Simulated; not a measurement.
# How well the gap of SnH5CN2Cl3 (CH(NH2)2SnCl3) can be computed, part 2 of 2

The study climbs from cheap functionals to G0W0 on SnH5CN2Cl3 (CH(NH2)2SnCl3) and then asks what each convergence step is worth.

Density functionals, hybrids, G0W0, plane waves, PAW. Known limits of the many-body steps: not at the basis limit; no spin-orbit coupling.

So far. Step 4 (HSE06): The gap stands +0.72 eV against PBE. Step 5 (G0W0, 4×4×4 mesh, 204 empty bands, screening to 60 eV): The gap on the mesh goes from 2.35 eV to 3.68 eV, a correction of +1.33 eV. Between the two edge states, bare exchange in place of the xc potential would open the gap by 5.63 eV, and correlation takes back 4.29 eV.

The structure was built from a prototype and need not be the compound's stable phase.

In doubt: masses and optical values from hybrid runs of this build are listed as unsure (step 7), which bears on the screening that GW takes from such a start.

## 6. G0W0, 4×4×4 mesh, 807 empty bands, screening to 150 eV

Level of this step: G0W0 on PBE, plane waves, PAW.

Bands and screening cutoff are moved together, since each hides the error of the other.

Contents of input.yaml:

```yaml
crystal:
  lattice:
    - [5.7534106094, 0.0565224382, 0.5406424778]
    - [0.0565224382, 5.90242698, -0.0568665485]
    - [0.5406424778, -0.0568665485, 5.7531585966]
  atoms:
    - { symbol: C, position: [-0.0191334501, 0.9431655685, 0.0184933553] }
    - { symbol: H, position: [-0.0739214706, 0.7735878585, 0.0726635793] }
    - { symbol: "N", position: [0.8811961059, 0.0386980002, 0.8576262367] }
    - { symbol: "N", position: [0.1416099037, 0.0379622342, 0.1189826655] }
    - { symbol: H, position: [0.7609904345, 0.9535642949, -0.2176228289] }
    - { symbol: H, position: [0.2163219181, 0.9521680437, 0.2390893465] }
    - { symbol: H, position: [0.9293553354, 0.1943144251, 0.7901437977] }
    - { symbol: H, position: [0.2096843313, 0.1934640174, 1.071221361] }
    - { symbol: Sn, position: [0.4858416495, 0.492158811, 0.5139655596] }
    - { symbol: Cl, position: [0.4401893673, 0.5023865847, -0.0302046197] }
    - { symbol: Cl, position: [0.4967408958, -0.068976636, 0.5034459874] }
    - { symbol: Cl, position: [0.0299730751, 0.5030263699, 0.5592068357] }
kpoints:
  mp_grid: { grid: [4, 4, 4] }
hamiltonian:
  xc: pbe
scf:
  occupations: { method: fixed }
gw:
  n_empty_bands: 807
  ecut_chi: 150.0
  qp_bands: [v4, c4]
  qp_kpoints: band_edges
  screening: { model: contour_deformation }
```

On the command line:

```sh
> dft run input.yaml --threads 3 --pin off --max-ram 92160MiB --backend cuda --events-out ev --progress --plain --runs-dir out --devices 1 --max-vram 13GiB  # rebuilt from the run's record
```

Numbers of over 12 decimals in the logs are rounded to 6 here.

What it wrote:

```text
GPUs: using 1 of 1 available (devices: 1).
[...]
GPU FFT provider: cuFFT
GPU libraries: cuBLAS 13.8.2, cuFFT 12.4.0, cuSOLVER 12.3.4
Crystal: 12 atoms, lattice volume = 193.606 Å³
Basis set: ecut = 420 eV, 3787 PW (Γ)
Bands: 39, of which v1, the nominal top of the filled ones, is band 27 counted from 1 (26 counted from 0)
Symmetry: 1 space group operations
[...]
k-points: 36 of 64 (time reversal used)
[...]
GPU buffer pool allocated for 64000 grid points (all kernels)
[...]
SCF iter   1: F=—  HF=-10367.778668 eV  |F-HF|=—  |Δ(HF+E_count)|=         —  Δρ=3.29e-3  dr2=3.51e-2  ethr=1.77e-3  ⟨swp⟩=4.9  Hψ=5321  notcnv=0  defer=357
[...]
SCF iter   8: F=-10367.765364 eV  HF=-10367.765364 eV  |F-HF|=2.24e-8  |Δ(HF+E_count)|=   2.71e-8  Δρ=4.82e-6  dr2=4.59e-8  ethr=1.85e-10  ⟨swp⟩=4.0  Hψ=3615  notcnv=0
SCF 1 converged in 8 iterations: F = -10367.765364 eV  dr2 = 4.59e-8
[...]
G₀W₀ screening: q 1/36
[... further progress lines ...]
SCF converged after 8 iterations
Free energy (F): -10367.765364 eV
[...]
Internal energy: -10367.765364 eV  (E = F + TS)
E sigma→0 (E₀):  -10367.765364 eV
Fermi energy:    2.239796 eV
[...]
--- Band table (eV; the first three rows and the last of 36) ---
  k-point 0: bands = [... 23 lower, 0.0886, 0.1676, 0.2011, 0.6091, 5.6107, 6.7033, 7.3982, 7.7759, ... 8 higher]
  k-point 1: bands = [... 23 lower, 0.0609, 0.1774, 0.2858, 0.7394, 5.6037, 6.3228, 7.1573, 7.4650, ... 8 higher]
  k-point 2: bands = [... 23 lower, 0.0861, 0.2000, 0.3697, 1.0746, 5.3397, 5.5913, 7.1360, 7.5074, ... 8 higher]
  k-point 35: bands = [... 23 lower, 0.2964, 0.4013, 0.4835, 2.2398, 4.5909, 4.8205, 5.1614, 5.5900, ... 8 higher]
[...]
valence top: of the k-points left out ik 22 came nearest to being solved in a further pass, in band 27 (counted from 1, as in the quasiparticle table): it holds the edge there only if its correction is more favourable than any solved in that band by at least 1.299 eV; those differ by 0.279 eV
    conduction bottom: of the k-points left out ik 4 came nearest to being solved in a further pass, in band 28 (counted from 1, as in the quasiparticle table): it holds the edge there only if its correction is more favourable than any solved in that band by at least 1.070 eV; those differ by 1.060 eV
[...]
0    24      0.0886   -20.5808     3.0116   -16.1882  0.7407    -1.3473    -1.2924  root
     0    25      0.1676   -20.5706     3.0669   -16.0894  0.7408    -1.3040    -1.2467  root
     0    26      0.2011   -20.5897     3.0549   -16.1269  0.7416    -1.2635    -1.2068  root
     0    27      0.6091   -20.1605     2.6189   -16.2355  0.7447    -0.7446    -0.6970  root
     0    28      5.6107    -8.8618    -4.0990   -14.4918  0.7863     7.1866     7.1417  root
     0    29      6.7033    -5.0618    -3.5958    -9.2372  0.8180     7.2884     7.2829  root
     0    30      7.3982    -7.8052    -4.1071   -12.5216  0.7625     8.0189     8.0074  root
     0    31      7.7759    -9.1217    -4.4103   -14.2093  0.7440     8.4720     8.4532  root
     1    24      0.0609   -20.5370     3.0218   -16.1208  0.7419    -1.3886    -1.3334  root
     1    25      0.1774   -20.5748     3.0217   -16.1574  0.7417    -1.2737    -1.2182  root
     1    26      0.2858   -20.7687     2.9434   -16.4198  0.7483    -1.1711    -1.1198  root
     1    27      0.7394   -19.6523     2.2654   -16.1383  0.7498    -0.5503    -0.5092  root
     1    28      5.6037    -8.9472    -4.1000   -14.5804  0.7858     7.1819     7.1369  root
     1    29      6.3228    -8.1732    -3.7657   -12.5093  0.7825     6.9003     6.8932  root
     1    30      7.1573    -6.1500    -3.8221   -10.5955  0.7966     7.7884     7.7806  root
     1    31      7.4650    -8.0730    -4.1763   -12.8865  0.7617     8.1156     8.1021  root
     2    24      0.0861   -20.5840     3.0186   -16.1692  0.7424    -1.3649    -1.3102  root
     2    25      0.2000   -20.5099     3.0301   -16.0882  0.7407    -1.2476    -1.1917  root
     2    26      0.3697   -20.9265     2.8718   -16.6630  0.7521    -1.0694    -1.0220  root
     2    27      1.0746   -18.9923     1.6247   -16.2318  0.7597    -0.0901    -0.0611  root
     2    28      5.3397    -8.4173    -3.5751   -12.5361  0.7915     5.8883     5.8833  root
     2    29      5.5913    -8.9923    -4.0912   -14.6119  0.7857     7.1643     7.1197  root
     2    30      7.1360    -7.5797    -4.0157   -12.1982  0.7696     7.7480     7.7388  root
     2    31      7.5074    -8.5632    -4.2243   -13.4431  0.7590     8.1777     8.1629  root
[...]
35    24      0.2964   -20.7488     2.9724   -16.3846  0.7446    -1.1476    -1.0954  root
    35    25      0.4013   -20.8217     3.0135   -16.4005  0.7434    -1.0605    -1.0064  root
    35    26      0.4835   -20.7493     2.9463   -16.4262  0.7437    -0.9447    -0.8933  root
    35    27      2.2398   -17.4532     0.7169   -15.7089  0.7777     1.1960     1.2125  root
    35    28      4.5909    -7.3228    -3.3987   -11.2043  0.8009     5.0771     5.0736  root
    35    29      4.8205    -7.9800    -3.4454   -11.9074  0.7977     5.3060     5.3025  root
    35    30      5.1614    -8.6314    -3.5768   -12.7963  0.7981     5.7549     5.7495  root
    35    31      5.5900    -8.9196    -4.0872   -14.4871  0.7860     7.1121     7.0702  root
```

The job ended after 5.7 min (1 × NVIDIA H100 80GB HBM3 (shared by 6 runs) with 3 threads of AMD EPYC 7R13 (Zen 3), shared host; peak memory 6.8 GiB).

Numbers from this step:

| Quantity | Value |
| --- | --- |
| bands summed | 834 |
| RPA ε∞ on this mesh (eigenvalues) | 3.062, 3.550, 3.820 |
| plane waves in the screening matrix | 803 |
| q-points in the mesh | 64 |
| G0W0 gap on the mesh | 3.861 eV |
| k of the valence top | -0.5, -0.5, -0.5 |
| k of the conduction bottom | -0.5, -0.5, -0.5 |
| starting gap on the mesh | 2.351 eV |
| Z at the valence top | 0.7777 |
| Z at the conduction bottom | 0.8009 |
| least direct G0W0 gap on the computed points | 3.861 eV |

Against the run with 4×4×4 mesh, 204 empty bands, screening to 60 eV, the gap moves by +0.18 eV.

Limits: finite bands, cutoff and mesh; no spin-orbit coupling. v1 is the top filled band, c1 the lowest empty one. The levels before and after the correction (eV, zero at the valence-band top of each column):

```csv
,conduction bottom,valence top
Kohn-Sham,2.35,0.00
G0W0,3.86,0.00
```

```csv
,level,occupation,energy (eV)
Kohn-Sham,(-0.5 -0.5 -0.5) v4,2,-1.943
Kohn-Sham,(-0.5 -0.5 -0.5) v3,2,-1.839
Kohn-Sham,(-0.5 -0.5 -0.5) v2,2,-1.756
Kohn-Sham,(-0.5 -0.5 -0.5) v1,2,0.000
Kohn-Sham,(-0.5 -0.5 -0.5) c1,0,2.351
Kohn-Sham,(-0.5 -0.5 -0.5) c2,0,2.581
Kohn-Sham,(-0.5 -0.5 -0.5) c3,0,2.922
Kohn-Sham,(-0.5 -0.5 -0.5) c4,0,3.350
G0W0,(-0.5 -0.5 -0.5) v4,2,-2.308
G0W0,(-0.5 -0.5 -0.5) v3,2,-2.219
G0W0,(-0.5 -0.5 -0.5) v2,2,-2.106
G0W0,(-0.5 -0.5 -0.5) v1,2,0.000
G0W0,(-0.5 -0.5 -0.5) c1,0,3.861
G0W0,(-0.5 -0.5 -0.5) c2,0,4.090
G0W0,(-0.5 -0.5 -0.5) c3,0,4.537
G0W0,(-0.5 -0.5 -0.5) c4,0,5.858
```

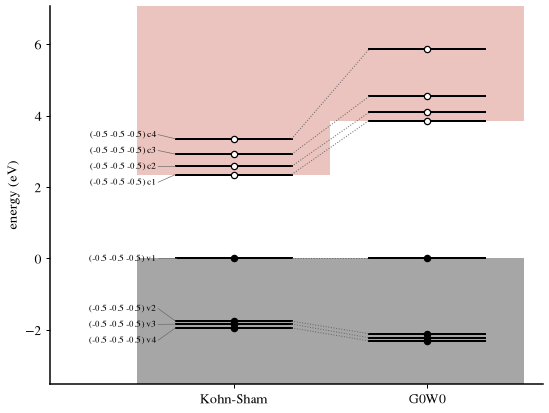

Levels before and after the correction. Shaded: valence and conduction bands. Filled marks are occupied levels, open marks empty ones.

How the two edges are built up, in eV (the quasiparticle level is the starting level plus Σx plus Σc less Vxc):

```csv
run,edge,start,Σx,Σc,Vxc,Z,QP
231 bands,valence top,2.24,-17.45,1.18,-15.71,0.78,1.67
231 bands,conduction bottom,4.59,-7.32,-3.12,-11.20,0.80,5.35
834 bands,valence top,2.24,-17.45,0.72,-15.71,0.78,1.21
834 bands,conduction bottom,4.59,-7.32,-3.40,-11.20,0.80,5.07
```

## 7. G0W0@HSE06, 4×4×4 mesh, 375 empty bands, screening to 90 eV

The same correction from a different start measures what one shot leaves open. Bands and cutoff are not those of the step before, so part of the change comes from them.

This step: G0W0 on HSE06, plane waves, PAW.

input.yaml, as its differences from that of step 6:

```diff
@@ -21,3 +21,3 @@
 hamiltonian:
-  xc: pbe
+  xc: hse06
 scf:
@@ -25,4 +25,4 @@
 gw:
-  n_empty_bands: 807
-  ecut_chi: 150.0
+  n_empty_bands: 375
+  ecut_chi: 90
   qp_bands: [v4, c4]
```

What it wrote:

```text
GPUs: using 1 of 1 available (devices: 1).
[...]
GPU FFT provider: cuFFT
GPU libraries: cuBLAS 13.8.2, cuFFT 12.4.0, cuSOLVER 12.3.4
Crystal: 12 atoms, lattice volume = 193.606 Å³
Basis set: ecut = 420 eV, 3787 PW (Γ)
Bands: 39, of which v1, the nominal top of the filled ones, is band 27 counted from 1 (26 counted from 0)
Symmetry: 1 space group operations
[...]
k-points: 36 of 64 (time reversal used)
[...]
0    30      7.8664    -7.3122    -3.6069   -11.5007  0.8035     8.4546     8.4480  root
     0    31      8.3090    -8.6854    -3.8399   -13.1904  0.7875     8.9840     8.9739  root
[...]
35    28      4.8700    -6.9964    -3.0921   -10.6174  0.8302     5.4017     5.3988  root
    35    29      5.1061    -7.6247    -3.1374   -11.3184  0.8274     5.6658     5.6624  root
    35    30      5.5095    -8.2527    -3.2201   -12.0886  0.8288     6.1295     6.1253  root
    35    31      6.2088    -8.4229    -3.5085   -13.3200  0.8235     7.6205     7.5973  root
[key lines of the parts left out:]
Free energy (F): -10373.749021 eV
Fermi energy:    1.799038 eV
```

It took 4.1 min on 1 × NVIDIA H100 80GB HBM3 (shared by 6 runs) with 3 threads; peak memory 3.5 GiB.

Numbers from this step:

```
bands summed                                 : 402
RPA ε∞ on this mesh (eigenvalues)            : 2.644, 2.980, 3.196
plane waves in the screening matrix          : 391
G0W0 gap on the mesh                         : 4.182 eV
k of the valence top                         : -0.5, -0.5, -0.5
k of the conduction bottom                   : -0.5, -0.5, -0.5
starting gap on the mesh                     : 3.071 eV
least direct G0W0 gap on the computed points : 4.182 eV
```

Against the run with 4×4×4 mesh, 807 empty bands, screening to 150 eV on PBE, the gap moves by +0.32 eV, while the start moved by +0.72 eV.

## 8. The ladder

Times are wall times on 1 × NVIDIA H100 80GB HBM3 (shared by 6 runs) with 3 threads of AMD EPYC 7R13 (Zen 3), shared host, good to a factor of about two. G0W0 rows are gaps on the mesh, lowered by the amount that the mesh misses the start's edges, a rough step that assumes the same correction there.

```csv
level,gap (eV),least direct gap (eV),time
PBE,2.35,2.35,9.9 s
PBE+SOC,2.24,2.24,9.4 s
HSE06,3.07,3.07,46 s
G0W0@PBE (204 empty bands),3.68,-,76 s
G0W0@PBE (807 empty bands),3.86,-,5.7 min
G0W0@HSE06 (375 empty bands),4.18,-,4.1 min
```

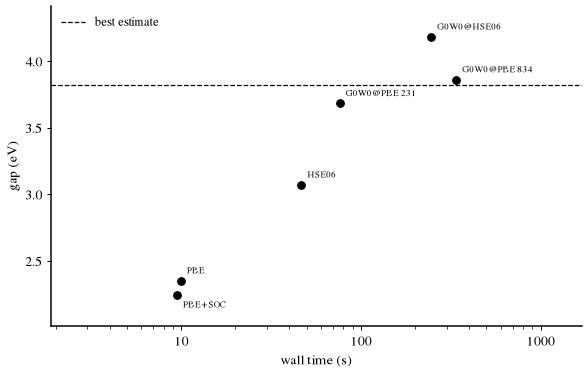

Result against wall time.

## 9. Adding up the best estimate

```csv
term,eV,running total (eV)
"G0W0 on the mesh, top rung",3.861,3.861
"to the limit, by a line in one over the bands through the two top rungs",+0.068,3.930
"spin-orbit change, from PBE",−0.111,3.819
```

## 10. Results

* PBE gap: 2.35 eV, direct
* HSE06: 3.07 eV
* G0W0, top rung on the mesh: 3.86 eV
* best estimate, G0W0@PBE with spin-orbit change: 3.82 eV
* GW settings of the top rung: 4×4×4 mesh, 807 empty bands, screening to 150 eV
* known limits: one-shot GW, static lattice; one k mesh, untested

In words: The best estimate for G0W0@PBE is 3.82 eV, direct on the mesh, against 2.24 eV at the start (both with spin-orbit coupling). The limit rests on the two highest rungs, unchecked by another pair. Among the functionals HSE06 comes nearest: −0.86 eV from the estimate without its spin-orbit term (3.93 eV). All runs took 12 min, 91 % of it in G0W0.

[Paths, hosts, dates, memory and timing lines, banners, echoed tables and standing remarks are left out of the program output.]

[Logs are printed without paths, hosts, clocks, repeated set-up lines and the standing remarks that a program may print on its own settings, such as how far it seeks lower states.]

[Runs of the session that timed out or met a known fault of the program may be left out.]

[Cells called generated may have been cut or substituted from an entry of the Crystallography Open Database or the Materials Project.]

[Hosts, paths, dates, database ids (printed as entryN), source tags and the programs' standing remarks are cut or masked in the printed files.]
